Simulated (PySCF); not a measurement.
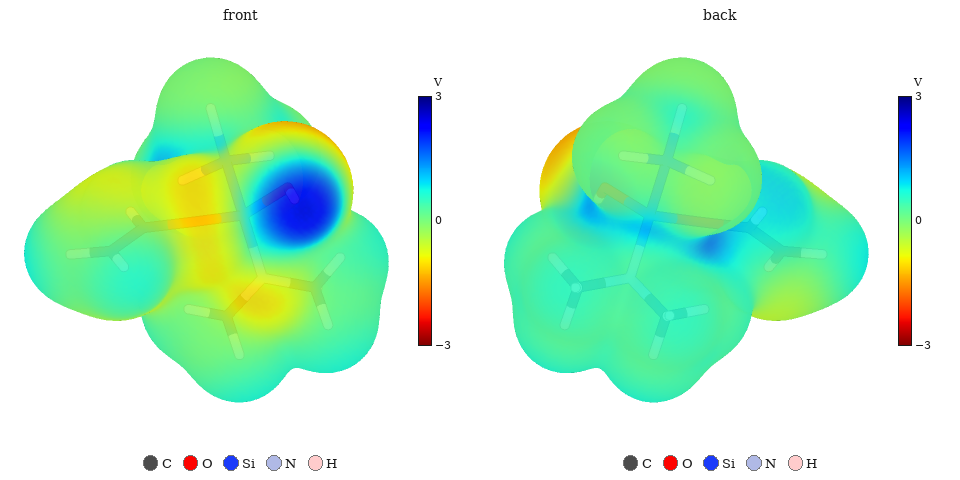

Figure 1: C4H13NO2Si2. The molecular electrostatic potential painted on the density surface at 0.002 e/bohr³, seen from the front and from behind; the colour scale runs from red (negative) to blue (positive).

Geometry: GFN2-xTB.

All numbers below come from PBE0/pcSseg-1, SCF density, gas phase, non-relativistic in PySCF 2.14.0.

The calculation's input:

```
{"job": {"kind": "nmr", "xc": "PBE0", "basis": "pcSseg-1"}, "charge": 0, "multiplicity": 1}
C      2.851307    -1.699561     1.025555
C      2.097801    -0.619821     0.908710
O      1.595776    -0.202579    -0.264089
Si     0.259237     0.696312    -0.576509
O      0.515798     1.335475    -2.047195
Si     0.001305     2.464994     0.867023
N     -1.029549    -0.455052    -0.704184
C     -1.278535    -1.419083     0.340628
C     -2.228187    -0.112307    -1.430467
H      3.256187    -1.990439     1.976066
H      3.084335    -2.313422     0.173707
H      1.852118     0.005853     1.762969
H      0.866774     0.788292    -2.747093
H      1.130838     3.401551     0.883323
H     -0.131160     1.999338     2.260710
H     -1.206560     3.257178     0.609504
H     -1.946448    -1.022560     1.116576
H     -0.337816    -1.703263     0.805943
H     -1.741734    -2.314199    -0.083894
H     -2.638879    -1.005426    -1.909001
H     -2.996444     0.310151    -0.772076
H     -1.986575     0.617955    -2.197054
```

Launched as:

```sh
OMP_NUM_THREADS=1 python probes_run.py task.json out
```

Q: Where is the surface potential most negative and most positive?

A: The most negative region (about −1.3 V) lies over O5, the most positive (about +2.3 V) over H13. O5 is a likely acceptor of a hydrogen bond.

Timing: the PBE0/pcSseg-1 NMR shielding run behind this (22 atoms in its input) took 74 s (wall time) on one thread of Arm Neoverse V1, with a peak memory of 1.1 GiB. The host was shared, so the time is rough.
